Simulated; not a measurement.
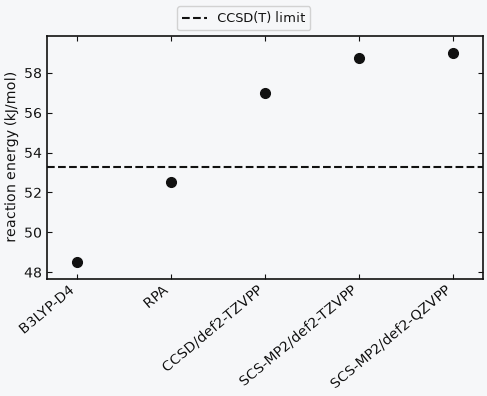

Electronic reaction energy of GaN₂H₅O ([NH2][Ga]([NH2])[OH]) + CH₅N (CN) → CH₇GaN₂O (N[CH2][Ga]([NH2])[OH]) + NH₃ (N) (SMILES in brackets) at several levels (functionals in def2-TZVPP unless a basis is named), isolated molecules at PBE0-D4 triple-zeta geometries, minima by their frequencies, no zero-point or thermal terms. The line is frozen-core CCSD(T) at the basis limit (MP2 extrapolated from triple and quadruple zeta, plus CCSD(T) less MP2 in a smaller set). RPA holds a correlation term that converges slowly with the basis, so part of the distance to the limit is basis error. The distance of CCSD/def2-TZVPP, SCS-MP2/def2-TZVPP and SCS-MP2/def2-QZVPP to the limit includes basis error.

What range do the values span, the line included?

Answer. From 48.5 kJ/mol (B3LYP-D4) to 59.0 kJ/mol (SCS-MP2/def2-QZVPP).

Give the values.

Answer.
| level | kJ/mol | less CCSD(T) limit |
| --- | --- | --- |
| B3LYP-D4 | 48.5 | −4.8 |
| RPA | 52.5 | −0.8 |
| CCSD/def2-TZVPP | 57.0 | 3.7 |
| SCS-MP2/def2-TZVPP | 58.8 | 5.5 |
| SCS-MP2/def2-QZVPP | 59.0 | 5.7 |
| CCSD(T) limit | 53.3 | 0.0 |

Note: no scalar relativity up to krypton; outer-core shells are correlated without core-valence functions, which makes the correlated values less sure; one conformer of each flexible molecule.
